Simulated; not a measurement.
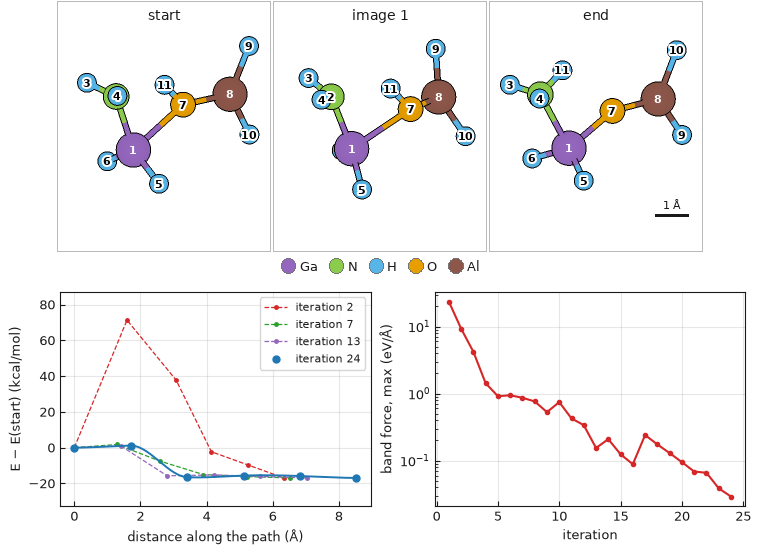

NEB run on GaAlNH$_{7}$O. Images are numbered from 0 (start) to 5 (end). The plot follows the band through its iterations. Style: ball-and-stick. Shown at a tilt.

The calculation used RKS B3LYP-D4/def2-SVP. Run with 4 movable images; no climbing image; force threshold 0.03 eV/Å; iteration limit 60; starting path through a guess of the saddle point.

**Did the band converge, and can the barrier be trusted?**

The run is converged, with reservations. The band converged in 24 iterations. The largest component of the band force went from 24 to 0.029 eV/Å. No image climbed, so unless symmetry puts the highest image on the saddle point, the true maximum along this path can be higher. The first iteration put the highest image at 210.6 kcal/mol. The highest point, image 1, lies 1.1 kcal/mol above the start and 18.1 kcal/mol above the end; the end is at −16.9 kcal/mol relative to the start. The profile has 2 maxima (images 1, 3) with a dip at image 2 (−16.5 kcal/mol), so the process runs in steps.

The run took 3.7 min on 4 threads of Arm Neoverse V1, on a shared host, peak memory 0.28 GiB.
